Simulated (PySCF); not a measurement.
# Two runs on C₂H₆Cl₂Si₂

System: C₂H₆Cl₂Si₂, SMILES [SiH3][SiH2]C=C(Cl)Cl.
Method of run A: GIAO PBE0/STO-3G NMR shielding, non-relativistic, gas phase (PySCF 2.14.0).

The geometry comes from this level: PBE0-D3(BJ)/def2-SVP. Text and figures count atoms from 1; the logs count them from 0 in places.

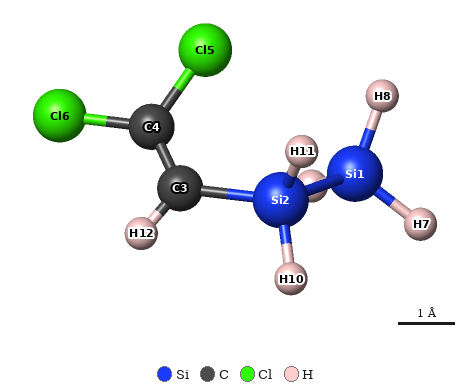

**Figure 1.** The structure (ball-and-stick view, seen at a tilt; atoms are numbered from 1 in the order of the input). Bond lengths as drawn: C–C 1.34 Å, C–Cl 1.72 to 1.73 Å, C–H 1.09 Å, C–Si 1.88 Å, H–Si 1.49 to 1.50 Å and Si–Si 2.35 Å.

Input, run A:
```
{"job": {"kind": "nmr", "xc": "PBE0", "basis": "STO-3G", "pop": true}, "charge": 0, "multiplicity": 1}
Si    -1.880918     0.108866     0.683894
Si    -0.045587     1.119083    -0.389171
C      1.215635    -0.169426    -0.916881
C      1.749028    -1.070768    -0.088327
Cl     1.332515    -1.137297     1.591432
Cl     2.895411    -2.263690    -0.564324
H     -3.135713     0.846029     0.334701
H     -1.720980     0.128608     2.168578
H     -2.013717    -1.305151     0.217238
H     -0.493466     1.821041    -1.630713
H      0.591479     2.126425     0.515655
H      1.546736    -0.219873    -1.958805
```

The first line tells a small driver script what to run in PySCF; the rest is the geometry in Å.

Launched with:
```bash
OMP_NUM_THREADS=1 python <driver script> task.json out
```

Hardware: 1 CPU thread, shared host.

Output (run A):
```
coarse grid: 12392 points
cycle   1  E = -1560.9251312512  dE = -4.323e-01  |g| = 4.483e-01  |ddm| = 4.298e+00
cycle   2  E = -1560.8442926265  dE =  8.084e-02  |g| = 6.986e-01  |ddm| = 1.471e+00
cycle   3  E = -1560.9914310428  dE = -1.471e-01  |g| = 7.342e-02  |ddm| = 9.330e-01
cycle   4  E = -1560.9934344545  dE = -2.003e-03  |g| = 1.723e-02  |ddm| = 1.450e-01
cycle   5  E = -1560.9935356959  dE = -1.012e-04  |g| = 3.425e-03  |ddm| = 2.959e-02
cycle   6  E = -1560.9935399386  dE = -4.243e-06  |g| = 8.726e-04  |ddm| = 6.386e-03
final grid: 101992 points
cycle   7  E = -1560.9244875208  dE = -2.660e-06  |g| = 3.139e-03  |ddm| = 1.072e-02
cycle   8  E = -1560.9244848979  dE =  2.623e-06  |g| = 4.362e-03  |ddm| = 1.001e-02
cycle   9  E = -1560.9244907263  dE = -5.828e-06  |g| = 7.774e-04  |ddm| = 5.983e-03
cycle  10  E = -1560.9244909202  dE = -1.938e-07  |g| = 4.955e-05  |ddm| = 1.129e-03
cycle  11  E = -1560.9244909212  dE = -1.062e-09  |g| = 1.406e-05  |ddm| = 1.200e-04
cycle  12  E = -1560.9244909213  dE = -7.594e-11  |g| = 1.644e-06  |ddm| = 2.572e-05
converged SCF energy = -1560.9244909213

GIAO shielding tensors (ppm)
atom      isotropic    diamagn.    paramagn.     s11        s22        s33       span
  0 Si     598.813     869.976    -271.163    586.612    595.339    614.489     27.877
  1 Si     575.902     870.583    -294.681    537.805    576.124    613.778     75.973
  2 C      121.516     254.305    -132.790     37.511    118.935    208.100    170.589
  3 C      113.972     256.480    -142.509     50.015    131.138    160.763    110.748
  4 Cl     883.442    1129.602    -246.161    795.568    830.301   1024.456    228.888
  5 Cl     871.743    1125.636    -253.893    763.808    826.655   1024.766    260.958
  6 H       30.917      29.909       1.008     26.868     27.877     38.006     11.138
  7 H       30.723      31.121      -0.398     26.476     29.525     36.168      9.692
  8 H       30.962      32.022      -1.060     26.796     29.871     36.221      9.425
  9 H       30.526      31.081      -0.555     25.988     27.967     37.623     11.635
 10 H       30.328      31.214      -0.886     26.601     27.971     36.413      9.812
 11 H       26.742      30.411      -3.669     22.988     26.635     30.603      7.615
```

Run B used a changed input.

The two runs side by side:

| quantity | run A | run B |
| --- | --- | --- |
| outcome | converged | converged |
| total energy (hartree) | −1560.924491 | −1578.335615 |
| HOMO (eV) | −5.65 | −7.51 |
| LUMO (eV) | 2.23 | −0.90 |
| dipole moment (D) | 2.33 | 1.35 |
| shielding of Si1 (ppm) | 598.8 | 519.7 |
| shielding of Si2 (ppm) | 575.9 | 496.9 |
| shielding of C3 (ppm) | 121.5 | 78.6 |
| shielding of C4 (ppm) | 114.0 | 56.6 |
| shielding of Cl5 (ppm) | 883.4 | 614.8 |
| shielding of Cl6 (ppm) | 871.7 | 605.0 |
| shielding of H11 (ppm) | 30.3 | 28.6 |
| SCF iterations | 12 | 13 |
| basis functions | 52 | 82 |
| wall time (shared host) | 4.8 s | 9.4 s |

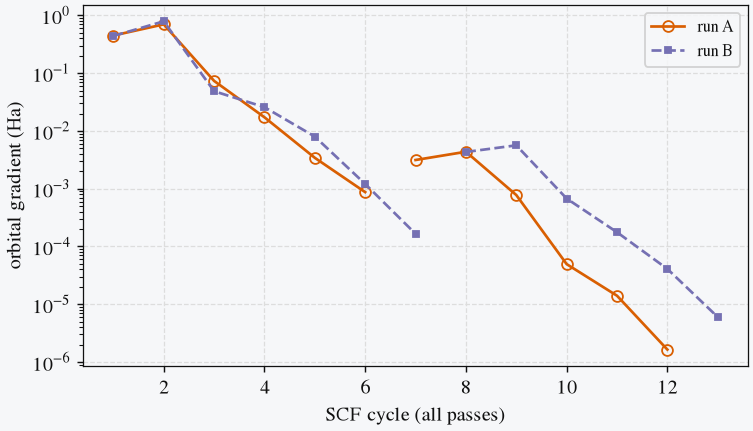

**Figure 2.** Convergence of the two runs: orbital gradient against the SCF cycle. A break in a curve parts two SCF passes (coarse and final grid). Run A takes 12 cycles in all, and run B takes 13.

What was changed in the input?

The change (lines with − go, lines with + come):
```diff
-"basis": "STO-3G"
+"basis": "6-31G"
```

The total energy of run B is 10925.6 kcal/mol lower, which measures the change of settings and not a stability. The HOMO goes from −5.65 to −7.51 eV. The LUMO goes from 2.23 to −0.90 eV. The dipole moment goes from 2.33 to 1.35 D. Of all shieldings, the largest change is that of Cl5, by −268.6 ppm. The SCF takes 13 iterations against 12. The basis functions go from 52 to 82.

Output (run B):
```
coarse grid: 12392 points
cycle   1  E = -1578.3494896459  dE =  5.657e-01  |g| = 4.399e-01  |ddm| = 3.454e+00
cycle   2  E = -1578.2449415673  dE =  1.045e-01  |g| = 7.886e-01  |ddm| = 1.418e+00
cycle   3  E = -1578.4049947690  dE = -1.601e-01  |g| = 4.870e-02  |ddm| = 8.196e-01
cycle   4  E = -1578.4057195211  dE = -7.248e-04  |g| = 2.578e-02  |ddm| = 1.396e-01
cycle   5  E = -1578.4059235856  dE = -2.041e-04  |g| = 7.979e-03  |ddm| = 4.519e-02
cycle   6  E = -1578.4059417702  dE = -1.818e-05  |g| = 1.207e-03  |ddm| = 1.316e-02
cycle   7  E = -1578.4059422552  dE = -4.850e-07  |g| = 1.658e-04  |ddm| = 2.886e-03
final grid: 101992 points
cycle   8  E = -1578.3356096814  dE = -6.319e-06  |g| = 4.324e-03  |ddm| = 1.388e-02
cycle   9  E = -1578.3356059876  dE =  3.694e-06  |g| = 5.631e-03  |ddm| = 1.431e-02
cycle  10  E = -1578.3356152534  dE = -9.266e-06  |g| = 6.757e-04  |ddm| = 8.827e-03
cycle  11  E = -1578.3356153678  dE = -1.143e-07  |g| = 1.766e-04  |ddm| = 8.496e-04
cycle  12  E = -1578.3356153762  dE = -8.472e-09  |g| = 4.088e-05  |ddm| = 2.611e-04
cycle  13  E = -1578.3356153768  dE = -5.252e-10  |g| = 6.012e-06  |ddm| = 6.859e-05
converged SCF energy = -1578.3356153768

GIAO shielding tensors (ppm)
atom      isotropic    diamagn.    paramagn.     s11        s22        s33       span
  0 Si     519.674     880.749    -361.075    512.842    518.123    528.058     15.216
  1 Si     496.931     881.245    -384.314    463.973    490.900    535.920     71.947
  2 C       78.618     259.134    -180.516    -10.066     90.924    154.996    165.063
  3 C       56.571     268.075    -211.504    -37.619     89.905    117.427    155.047
  4 Cl     614.833    1147.304    -532.471    456.738    462.885    924.876    468.138
  5 Cl     605.047    1143.288    -538.241    413.610    422.622    978.910    565.300
  6 H       29.422      28.701       0.721     25.680     26.467     36.119     10.440
  7 H       29.089      28.929       0.160     25.038     28.053     34.177      9.139
  8 H       29.347      29.183       0.164     25.529     28.386     34.125      8.597
  9 H       28.920      29.496      -0.577     24.671     26.822     35.266     10.594
 10 H       28.558      28.956      -0.398     24.743     26.707     34.224      9.481
 11 H       26.532      30.533      -4.002     22.986     27.035     29.574      6.588
```

Hardware used for the timed runs behind this: one thread of Arm Neoverse V1. The machines were shared with other jobs.
